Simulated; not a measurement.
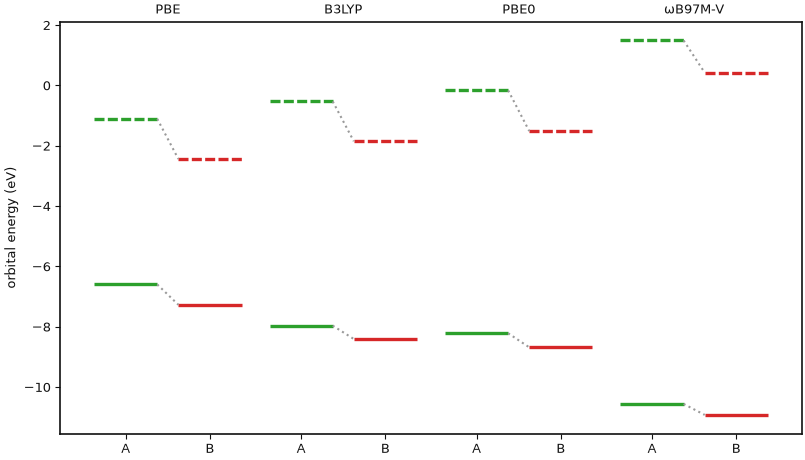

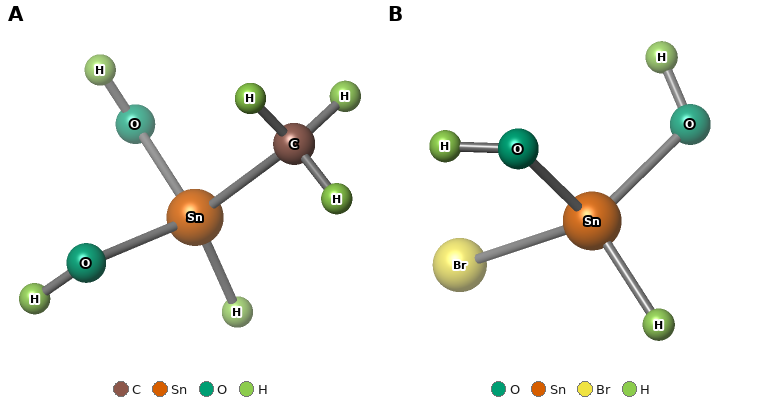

One change: A, CH₆O₂Sn (SMILES [CH3][SnH]([OH])[OH]), becomes B, SnH₃O₂Br (SMILES [OH][SnH]([OH])[Br]). CH₃ on Sn is replaced by Br. HOMO (solid) and LUMO (dashed) computed in def2-TZVPP at PBE0-D4/def2-TZVP geometries, both minima by their frequencies, gas phase. Empty levels above zero depend strongly on the basis.

### What does the change do to HOMO and LUMO?

PBE: the HOMO falls by 0.67 eV, the LUMO falls by 1.33 eV, and the separation goes from 5.49 to 4.83 eV. B3LYP: the HOMO falls by 0.44 eV, the LUMO falls by 1.32 eV, and the separation goes from 7.44 to 6.56 eV. PBE0: the HOMO falls by 0.47 eV, the LUMO falls by 1.35 eV, and the separation goes from 8.05 to 7.17 eV. ωB97M-V: the HOMO falls by 0.36 eV, the LUMO falls by 1.07 eV, and the separation goes from 12.05 to 11.35 eV.

### Do the functionals agree on the effect?

They agree on the direction for both levels; the HOMO shift lies between −0.67 and −0.36 eV and the LUMO shift between −1.35 and −1.07 eV, while the separations themselves differ by up to 6.6 eV between functionals.

Caveats: core potentials past krypton; spin-orbit coupling is left out, and with Sn it can shift these values.
